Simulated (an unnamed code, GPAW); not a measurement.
# Cutoff, mesh and smearing for a 10-layer slab of Ca(110), part 2 of 3

Aim: the settings at which the work function of a 10-layer slab of Ca(110) stops moving.

GPAW 26.7.0 and the unnamed code; unnamed-code plane waves; slab in vacuum with a dipole correction, relaxation (the session's first sound run).

So far: The structure; Relaxation.

## Step 2: Relaxation (continued)

The electrostatic potential energy of an electron (with the applied field's), less the Fermi level, planar mean oscillates, so the rows of the table below give means over windows of 1.97 Å about each position, cut where the curve ends. Its maxima inside the range that stand out by 2 % of the span (Å: eV): 9.0: -0.996, 11.0: -0.859, 12.9: -0.878, 14.9: -0.872, 16.9: -1.04, 18.8: -1.03, 20.7: -0.933, 22.6: -1.12, 24.6: -1.43. Its minima: 8.0: -5.03, 10.0: -4.73, 12.0: -4.80, 13.9: -4.79, 15.9: -4.81, 17.9: -4.80, 19.7: -4.76, 21.8: -4.77, 23.6: -4.79, 25.5: -5.08.

The electrostatic potential energy of an electron (with the applied field's), less the Fermi level, planar mean by z; means over each step:

```tsv
z (Å)	electrostatic potential energy of an electron (with the applied field's), less the Fermi level, planar mean (eV)
0.98	2.81
2.96	2.81
4.93	2.70
6.90	0.0155
8.87	-2.95
10.84	-2.78
12.80	-2.81
14.78	-2.81
16.75	-2.96
18.71	-2.92
20.69	-2.83
22.66	-3.02
24.62	-3.28
26.60	-0.0437
28.57	2.71
30.54	2.81
32.51	2.81
```

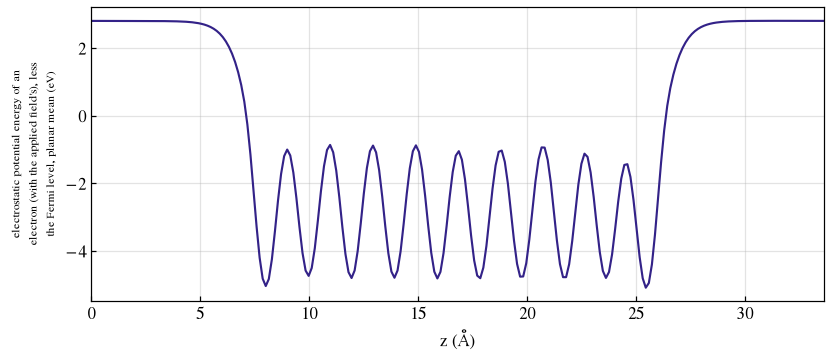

Electrostatic potential energy of an electron (with the applied field's), less the Fermi level, planar mean, plotted against z.

The valence density, planar mean oscillates, so the rows of the table below give means over windows of 1.97 Å about each position, cut where the curve ends. Its maxima inside the range that stand out by 2 % of the span (Å: e/Å³): 8.0: 0.396, 10.0: 0.405, 12.0: 0.404, 13.9: 0.404, 15.9: 0.405, 17.9: 0.403, 19.7: 0.400, 21.7: 0.400, 23.6: 0.408, 25.5: 0.395. Its minima: 9.0: 0.0813, 11.0: 0.0802, 12.9: 0.0804, 14.9: 0.0804, 16.9: 0.0860, 18.8: 0.0858, 20.7: 0.0840, 22.6: 0.0894, 24.6: 0.0939.

Valence density, planar mean against z; means over each step:

```tsv
z (Å)	valence density, planar mean (e/Å³)
0.98	1.3e-6
2.96	5.3e-5
4.93	0.00179
6.90	0.0910
8.87	0.228
10.84	0.230
12.80	0.230
14.78	0.230
16.75	0.239
18.71	0.236
20.69	0.232
22.66	0.244
24.62	0.247
26.60	0.0945
28.57	0.00183
30.54	5.5e-5
32.51	1.3e-6
```

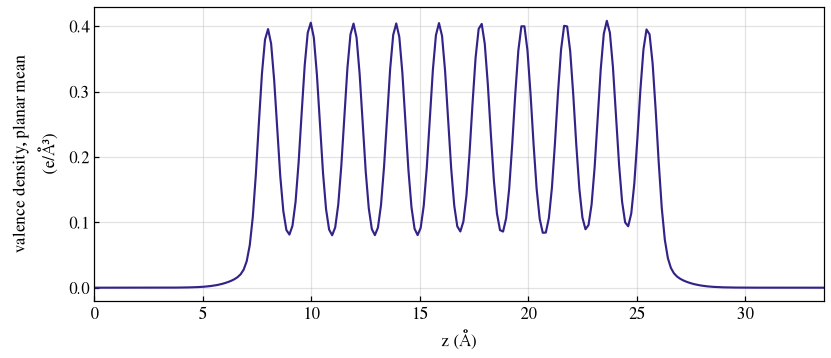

Valence density, planar mean, plotted against z.

The relaxation lowered the energy of the cell by 0.0130 eV.

## Step 3: The slab's potential

The work function is the vacuum plateau of the electrostatic potential less the Fermi level; a dipole layer lets the two faces have plateaus of their own.

This step: GPAW, PAW setups; slab in vacuum (GPAW 26.7.0).

Contents of run.py:

```python
import json
import numpy as np
from ase import Atoms
from gpaw import GPAW, PW

slab = Atoms(
    ['Ca', 'Ca', 'Ca', 'Ca', 'Ca', 'Ca', 'Ca', 'Ca', 'Ca', 'Ca'],
    positions=[
        [2.79000, 1.97283, 8.00000],
        [0.00000, 0.00000, 9.97283],
        [2.79000, 1.97283, 11.94566],
        [0.00000, 0.00000, 13.91848],
        [2.79000, 1.97283, 15.89131],
        [-0.00000, 0.00000, 17.81967],
        [2.79000, 1.97283, 19.76109],
        [-0.00000, 0.00000, 21.72631],
        [2.79000, 1.97283, 23.63047],
        [-0.00000, 0.00000, 25.50620]],
    cell=[[5.58, 0.0, 0.0], [0.0, 3.94566, 0.0], [0.0, 0.0, 33.75545]],
    pbc=[True, True, False])

slab.calc = GPAW(mode=PW(400), xc='PBE', kpts={'size': (6, 8, 1), 'gamma': True},
                 occupations={'name': 'fermi-dirac', 'width': 0.1}, nbands='140%',
                 convergence={'density': 1e-05}, maxiter=200,
                 poissonsolver={'dipolelayer': 'xy'},
                 symmetry={'tolerance': 1e-3}, txt='slab.txt')
result = {}
energy = slab.get_potential_energy()
fermi = slab.calc.get_fermi_level()
v = slab.calc.get_electrostatic_potential().mean((0, 1)) - fermi
n = slab.calc.get_pseudo_density().mean((0, 1))
L = slab.cell[2, 2]
z = np.arange(len(v)) * L / len(v)
low, high = slab.positions[:, 2].min(), slab.positions[:, 2].max()
below, above = np.interp([low - 5.8, high + 5.8], z, v)
slopes = [np.interp(x, z, np.gradient(v, z)) for x in (low - 5.8, high + 5.8)]
eps = np.array([[slab.calc.get_eigenvalues(k, s) for k in range(len(slab.calc.get_ibz_k_points()))]
                for s in range(slab.calc.get_number_of_spins())]) - fermi
top, bottom = eps[eps < 0].max(), eps[eps > 0].min()
dipole = slab.get_dipole_moment()[2]
print(f'energy {energy:.4f} eV, Fermi level {fermi:.4f} eV, dipole {dipole:.5f} e A')
print(f'potential 5.8 A off the faces, from the Fermi level: lower {below:.4f} eV, upper {above:.4f} eV')
print(f'slope of the potential there: lower {slopes[0]:.5f}, upper {slopes[1]:.5f} eV/A')
print(f'nearest levels on the mesh: {top:.4f} and {bottom:.4f} eV')
print('magnetic moment', round(slab.get_magnetic_moment(), 3))
result.update(energy=energy, fermi=fermi, dipole=dipole, below=below, above=above, slopes=slopes, edges=[top, bottom],
              z=z.tolist(), v=v.tolist(), n=n.tolist(), positions=slab.positions.tolist(),
              forces=slab.get_forces(apply_constraint=False).tolist(), moments=slab.get_magnetic_moments().tolist())
json.dump(result, open('result.json', 'w'))
```

On the command line:

```console
$ OMP_NUM_THREADS=1 OPENBLAS_NUM_THREADS=1 python run.py
```

Numbers of over 12 decimals in the logs are rounded to 6 here.

The program printed:

```text
energy -18.6415 eV, Fermi level 0.7605 eV, dipole -0.00069 e A
potential 5.8 A off the faces, from the Fermi level: lower 2.8102 eV, upper 2.8157 eV
slope of the potential there: lower -0.00073, upper 0.00071 eV/A
nearest levels on the mesh: -0.0147 and 0.0017 eV
magnetic moment 0.0
```

Numbers from this step:

```yaml
dipole_along_the_normal: -6.85e-4 e·Å
levels_nearest_the_fermi_level_on_the_mesh: -0.01472, 0.001658 eV from the Fermi level
upper_work_function: 2.816 eV
lower_work_function: 2.810 eV
```

The electrostatic potential energy of an electron (without an applied field's), less the Fermi level, planar mean oscillates, so the rows of the table below give means over windows of 1.95 Å about each position, cut where the curve ends. Its maxima inside the range that stand out by 2 % of the span (Å: eV): 9.0: -0.997, 10.9: -0.907, 13.0: -0.880, 14.9: -0.868, 16.9: -1.02, 18.8: -0.979, 20.8: -0.887, 22.8: -1.16, 24.6: -1.36. Its minima: 8.0: -6.48, 10.0: -6.13, 11.9: -6.23, 13.9: -6.24, 15.9: -6.23, 17.8: -6.27, 19.7: -6.23, 21.7: -6.27, 23.6: -6.25, 25.5: -6.51.

The electrostatic potential energy of an electron (without an applied field's), less the Fermi level, planar mean by z; means over each step:

```tsv
z (Å)	electrostatic potential energy of an electron (without an applied field's), less the Fermi level, planar mean (eV)
0.97	2.81
2.92	2.81
4.87	2.71
6.82	0.229
8.77	-3.31
10.72	-3.13
12.67	-3.17
14.62	-3.16
16.57	-3.31
18.52	-3.26
20.47	-3.19
22.42	-3.38
24.38	-3.63
26.32	-1.33
28.27	2.64
30.22	2.81
32.17	2.82
```

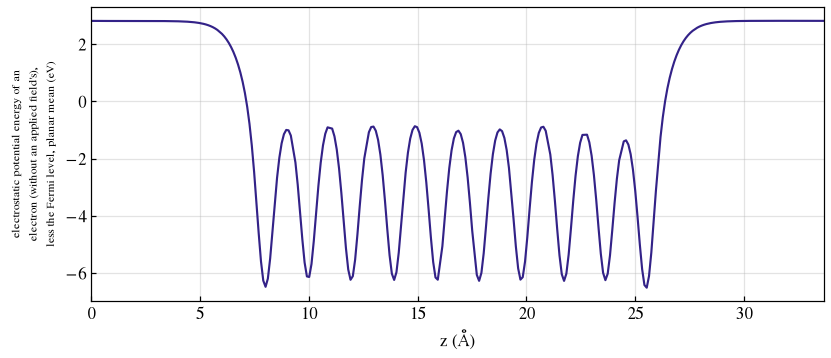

Electrostatic potential energy of an electron (without an applied field's), less the Fermi level, planar mean against z.

The pseudo valence density, planar mean oscillates, so the rows of the table below give means over windows of 1.9 Å about each position, cut where the curve ends. Its maxima inside the range that stand out by 2 % of the span (Å: e/Å³): 8.0: 0.439, 9.9: 0.443, 12.0: 0.436, 13.9: 0.448, 15.8: 0.439, 17.7: 0.431, 19.8: 0.439, 21.7: 0.449, 23.6: 0.452, 25.5: 0.439. Its minima: 9.1: 0.0847, 11.0: 0.0799, 12.9: 0.0819, 15.0: 0.0827, 16.9: 0.0856, 18.8: 0.0838, 20.7: 0.0835, 22.6: 0.0938, 24.5: 0.0983.

Table of pseudo valence density, planar mean by z; means over each step:

```tsv
z (Å)	pseudo valence density, planar mean (e/Å³)
2.85	4.3e-5
4.75	0.00131
6.65	0.0452
8.55	0.226
10.45	0.232
12.35	0.233
14.25	0.234
16.15	0.237
18.05	0.237
19.95	0.236
21.85	0.238
23.75	0.241
25.65	0.222
27.55	0.00877
29.45	3.9e-4
31.35	1.2e-5
```

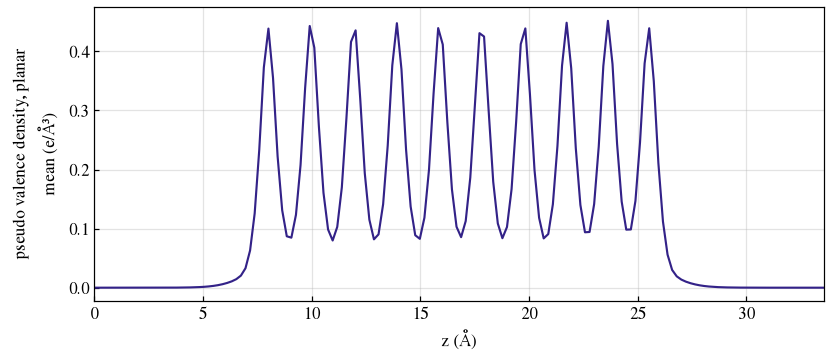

Pseudo valence density, planar mean against z.

Force by atom:

```tsv
atom	x (eV/Å)	y (eV/Å)	z (eV/Å)	size
Ca1	0.000	0.000	0.117	0.117
Ca2	0.000	0.000	0.010	0.010
Ca3	0.000	0.000	-0.071	0.071
Ca4	0.000	0.000	-0.019	0.019
Ca5	0.000	0.000	-0.055	0.055
Ca6	0.000	0.000	0.006	0.006
Ca7	0.000	0.000	0.006	0.006
Ca8	0.000	0.000	-0.017	0.017
Ca9	0.000	0.000	0.002	0.002
Ca10	0.000	0.000	0.021	0.021
```

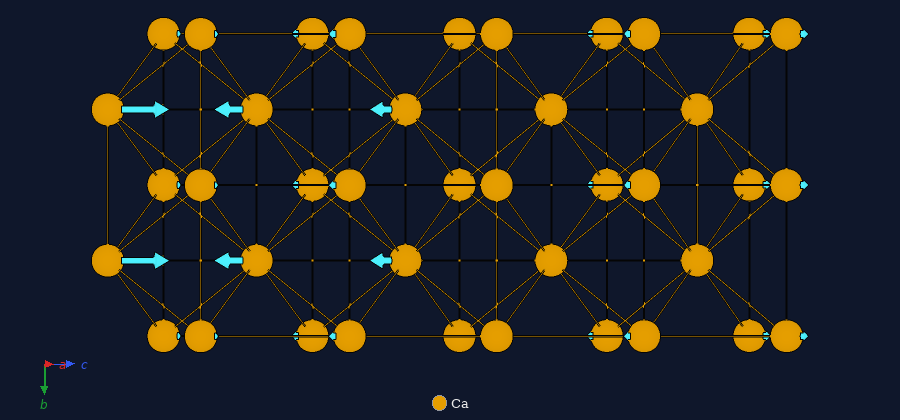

Force as arrows, the longest 0.117 eV/Å. 1×2×1 cells are drawn. Some periodic images of atoms are drawn too.

The potential is flat to 7.3e-4 eV/Å where it is read, so the vacuum is wide enough. The geometry is the other program's minimum; here the largest force on a free atom is 0.021 eV/Å.

## Step 4: Cutoff 200

The cutoff limits how sharply the smooth valence waves can vary, which tells mostly near the atoms.

run.py: that of step 3 with these lines changed.

```diff
@@ -21,3 +21,3 @@
 
-slab.calc = GPAW(mode=PW(400), xc='PBE', kpts={'size': (6, 8, 1), 'gamma': True},
+slab.calc = GPAW(mode=PW(200), xc='PBE', kpts={'size': (6, 8, 1), 'gamma': True},
                  occupations={'name': 'fermi-dirac', 'width': 0.1}, nbands='140%',
```

The program printed:

```text
energy -12.4104 eV, Fermi level 0.8065 eV, dipole -0.00044 e A
potential 5.8 A off the faces, from the Fermi level: lower 2.8354 eV, upper 2.8387 eV
slope of the potential there: lower -0.00090, upper 0.00089 eV/A
nearest levels on the mesh: -0.0110 and 0.0187 eV
magnetic moment 0.0
```

The run finished. A setting was moved off its sound value on purpose, so it serves as a test and not as the result.

The fault put into the input: a cutoff under that of the base run: the energy of the cell lies 6.2 eV from the base value (ecut = 200).

The two runs compared:

```tsv
quantity	this run	sound run	difference
upper work function (eV)	2.8387	2.8157	0.0230
lower work function (eV)	2.8354	2.8102	0.0251
```

## Step 5: Cutoff 300

The cutoff limits how sharply the smooth valence waves can vary, which tells mostly near the atoms.

run.py: that of step 4 with these lines changed.

```diff
@@ -21,3 +21,3 @@
 
-slab.calc = GPAW(mode=PW(200), xc='PBE', kpts={'size': (6, 8, 1), 'gamma': True},
+slab.calc = GPAW(mode=PW(300), xc='PBE', kpts={'size': (6, 8, 1), 'gamma': True},
                  occupations={'name': 'fermi-dirac', 'width': 0.1}, nbands='140%',
```

The program printed:

```text
energy -16.8239 eV, Fermi level 0.7641 eV, dipole -0.00011 e A
potential 5.8 A off the faces, from the Fermi level: lower 2.8120 eV, upper 2.8186 eV
slope of the potential there: lower -0.00057, upper 0.00099 eV/A
nearest levels on the mesh: -0.0144 and 0.0024 eV
magnetic moment 0.0
```

The run finished. A setting was moved off its sound value on purpose, so it serves as a test and not as the result.

The fault put into the input: a cutoff under that of the base run: the energy of the cell lies 1.8 eV from the base value (ecut = 300).

Side by side:

```tsv
quantity	this run	sound run	difference
upper work function (eV)	2.8186	2.8157	0.00283
lower work function (eV)	2.8120	2.8102	0.00174
```

## Step 6: Cutoff 700: ecut = 700

The cutoff limits how sharply the smooth valence waves can vary, which tells mostly near the atoms.

run.py: that of step 5 with these lines changed.

```diff
@@ -21,3 +21,3 @@
 
-slab.calc = GPAW(mode=PW(300), xc='PBE', kpts={'size': (6, 8, 1), 'gamma': True},
+slab.calc = GPAW(mode=PW(700), xc='PBE', kpts={'size': (6, 8, 1), 'gamma': True},
                  occupations={'name': 'fermi-dirac', 'width': 0.1}, nbands='140%',
```

The program printed:

```text
energy -18.9307 eV, Fermi level 0.7608 eV, dipole -0.00064 e A
potential 5.8 A off the faces, from the Fermi level: lower 2.8108 eV, upper 2.8163 eV
slope of the potential there: lower -0.00070, upper 0.00070 eV/A
nearest levels on the mesh: -0.0149 and 0.0015 eV
magnetic moment 0.0
```

This step gave:

- dipole along the normal: -6.41e-4 e·Å
- levels nearest the Fermi level on the mesh: -0.01489, 0.001486 eV from the Fermi level
- lower work function: 2.811 eV

The electrostatic potential energy of an electron (without an applied field's), less the Fermi level, planar mean oscillates, so the rows of the table below give means over windows of 1.93 Å about each position, cut where the curve ends. Its maxima inside the range that stand out by 2 % of the span (Å: eV): 9.0: -0.985, 10.9: -0.853, 12.9: -0.869, 14.9: -0.872, 16.9: -1.02, 18.8: -0.980, 20.7: -0.878, 22.7: -1.08, 24.5: -1.36. Its minima: 8.0: -6.42, 10.0: -6.07, 12.0: -6.23, 14.0: -6.14, 15.9: -6.25, 17.8: -6.20, 19.7: -6.15, 21.7: -6.25, 23.6: -6.25, 25.5: -6.53.

The electrostatic potential energy of an electron (without an applied field's), less the Fermi level, planar mean by z; means over each step:

```tsv
z (Å)	electrostatic potential energy of an electron (without an applied field's), less the Fermi level, planar mean (eV)
0.96	2.81
2.90	2.81
4.83	2.72
6.76	0.507
8.69	-3.31
10.62	-3.12
12.55	-3.17
14.48	-3.17
16.41	-3.29
18.34	-3.27
20.27	-3.21
22.20	-3.34
24.13	-3.49
26.06	-2.31
27.99	2.53
29.92	2.81
31.85	2.82
```

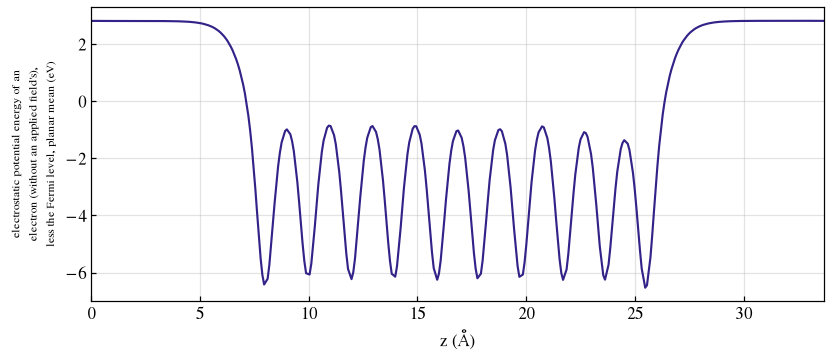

Electrostatic potential energy of an electron (without an applied field's), less the Fermi level, planar mean, plotted against z.

The pseudo valence density, planar mean oscillates, so the rows of the table below give means over windows of 1.93 Å about each position, cut where the curve ends. Its maxima inside the range that stand out by 2 % of the span (Å: e/Å³): 8.0: 0.437, 10.0: 0.449, 11.9: 0.443, 14.0: 0.440, 15.9: 0.448, 17.8: 0.448, 19.8: 0.448, 21.7: 0.447, 23.6: 0.452, 25.6: 0.435. Its minima: 9.0: 0.0810, 10.9: 0.0803, 12.9: 0.0825, 14.9: 0.0811, 16.9: 0.0856, 18.8: 0.0838, 20.7: 0.0813, 22.7: 0.0883, 24.6: 0.0925.

Table of pseudo valence density, planar mean by z; means over each step:

```tsv
z (Å)	pseudo valence density, planar mean (e/Å³)
0.96	1.2e-6
2.90	4.7e-5
4.83	0.00150
6.76	0.0610
8.69	0.225
10.62	0.229
12.55	0.230
14.48	0.230
16.41	0.235
18.34	0.234
20.27	0.232
22.20	0.237
24.13	0.242
26.06	0.191
27.99	0.00448
29.92	1.7e-4
31.85	4.5e-6
```

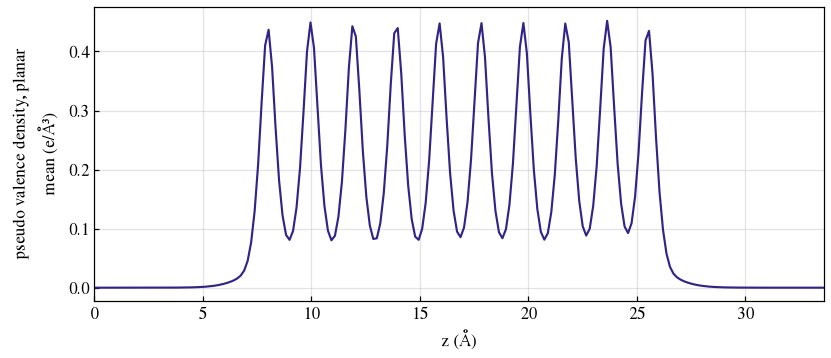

Pseudo valence density, planar mean, plotted against z.

Force by atom:

```tsv
atom	x (eV/Å)	y (eV/Å)	z (eV/Å)	size
Ca1	0.000	0.000	0.116	0.116
Ca2	0.000	0.000	0.011	0.011
Ca3	0.000	0.000	-0.072	0.072
Ca4	0.000	0.000	-0.019	0.019
Ca5	0.000	0.000	-0.055	0.055
Ca6	0.000	0.000	0.006	0.006
Ca7	0.000	0.000	0.005	0.005
Ca8	0.000	0.000	-0.017	0.017
Ca9	0.000	0.000	0.002	0.002
Ca10	0.000	0.000	0.021	0.021
```

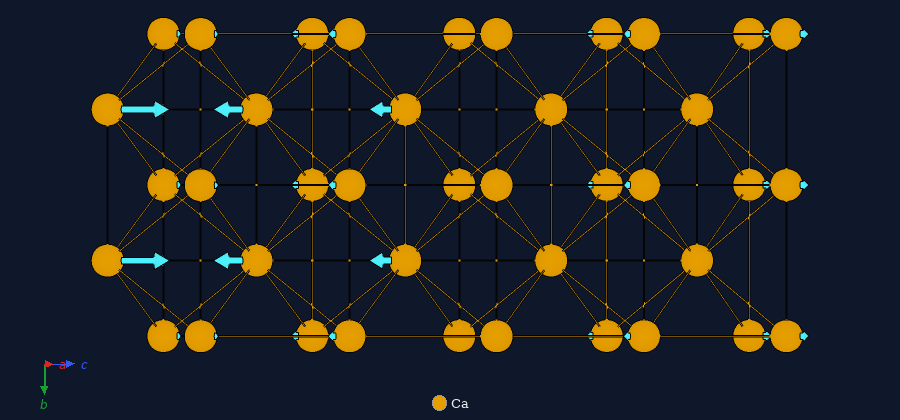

Force as arrows, the longest 0.116 eV/Å. 1×2×1 cells are drawn. Some periodic images of atoms are drawn too.

The upper face's work function is 2.816 eV, against 2.816 eV in the first plane-wave PBE run at this geometry.

## Step 7: K mesh 2×3

The mesh in the plane samples the bands: a metal's Fermi level needs it dense, and band edges must lie on it.

run.py: that of step 6 with these lines changed.

```diff
@@ -21,3 +21,3 @@
 
-slab.calc = GPAW(mode=PW(700), xc='PBE', kpts={'size': (6, 8, 1), 'gamma': True},
+slab.calc = GPAW(mode=PW(400), xc='PBE', kpts={'size': (2, 3, 1), 'gamma': True},
                  occupations={'name': 'fermi-dirac', 'width': 0.1}, nbands='140%',
```

The program printed:

```text
energy -18.7945 eV, Fermi level 0.7907 eV, dipole -0.00117 e A
potential 5.8 A off the faces, from the Fermi level: lower 2.8359 eV, upper 2.8454 eV
slope of the potential there: lower -0.00071, upper 0.00069 eV/A
nearest levels on the mesh: -0.0422 and 0.1107 eV
magnetic moment 0.0
```

The run finished with changed settings (kpts = [2, 3]); it serves as a test.

Side by side:

```tsv
quantity	this run	sound run	difference
upper work function (eV)	2.8454	2.8157	0.0297
lower work function (eV)	2.8359	2.8102	0.0256
```

## Step 8: K mesh 4×5

The mesh in the plane samples the bands: a metal's Fermi level needs it dense, and band edges must lie on it.

run.py: that of step 7 with these lines changed.

```diff
@@ -21,3 +21,3 @@
 
-slab.calc = GPAW(mode=PW(400), xc='PBE', kpts={'size': (2, 3, 1), 'gamma': True},
+slab.calc = GPAW(mode=PW(400), xc='PBE', kpts={'size': (4, 5, 1), 'gamma': True},
                  occupations={'name': 'fermi-dirac', 'width': 0.1}, nbands='140%',
```

The program printed:

```text
energy -18.6265 eV, Fermi level 0.7544 eV, dipole -0.00067 e A
potential 5.8 A off the faces, from the Fermi level: lower 2.8155 eV, upper 2.8209 eV
slope of the potential there: lower -0.00074, upper 0.00071 eV/A
nearest levels on the mesh: -0.0134 and 0.0499 eV
magnetic moment 0.0
```

The run finished with changed settings (kpts = [4, 5]); it serves as a test.

Side by side:

```tsv
quantity	this run	sound run	difference
upper work function (eV)	2.8209	2.8157	0.00518
lower work function (eV)	2.8155	2.8102	0.00532
```

(Part 2 of 3 ends here.)

[Logs are printed without paths, hosts, clocks, repeated set-up lines and the standing remarks that a program may print on its own settings, such as how far it seeks lower states.]

[Hosts, paths, dates, database ids (printed as entryN), source tags and the programs' standing remarks are cut or masked in the printed files.]
